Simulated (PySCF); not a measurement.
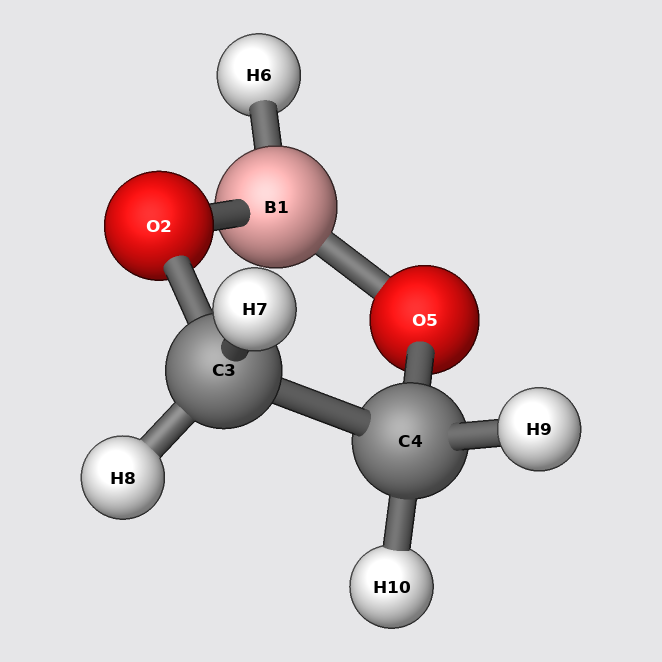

The questions are on isotropic NMR shieldings of the C atoms. Geometry: a frame of a GFN2-xTB molecular-dynamics simulation, not a minimum. Level of theory: GIAO PBE0/pcSseg-1 NMR shielding, non-relativistic, gas phase (PySCF 2.14.0).

Give the isotropic NMR shieldings of the C atoms atom by atom.

| atom | σ (ppm) |
| --- | --- |
| C3 | 118.0 |
| C4 | 114.3 |

Cost: the PBE0/pcSseg-1 NMR shielding run behind this (10 atoms in its input) needed 18 s of wall time on one thread (processor not recorded).
